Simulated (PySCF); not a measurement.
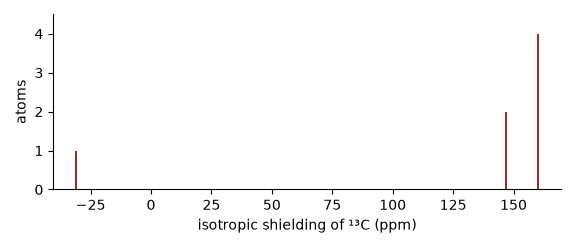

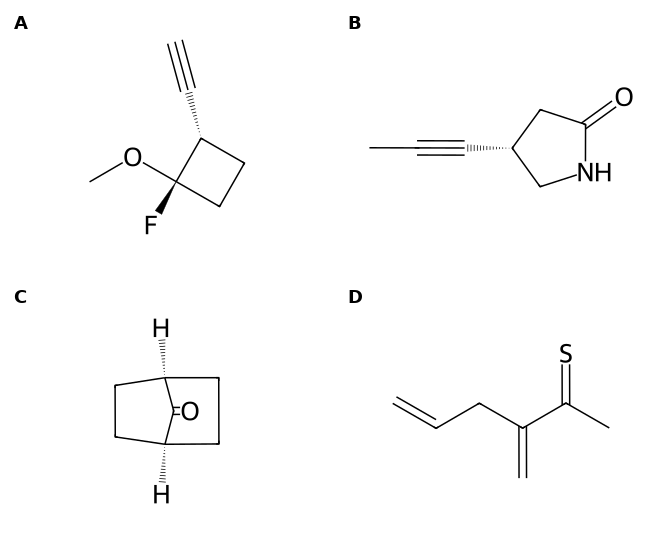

The sticks are computed shieldings of one of the molecules, for one fixed geometry (GFN2-xTB) with near-equal lines merged to their mean. Low shielding means a high chemical shift. Method: GIAO PBE0/pcSseg-1 NMR shielding, non-relativistic, gas phase (PySCF 2.14.0).

**Match the spectrum to a structure.**

C, `O=C1[C@H]2CC[C@@H]1CC2`. Its 7 C atoms give lines at −30.9, 147.1 (2 atoms), 160.0 (4 atoms) ppm.

Timing: 4 timed runs behind this (PBE0/pcSseg-1 NMR shielding; inputs of 18 atoms) took 20 to 98 s of wall time each, on one thread of Intel Xeon 6975P-C (where recorded). Some hosts were shared, so the times are rough.
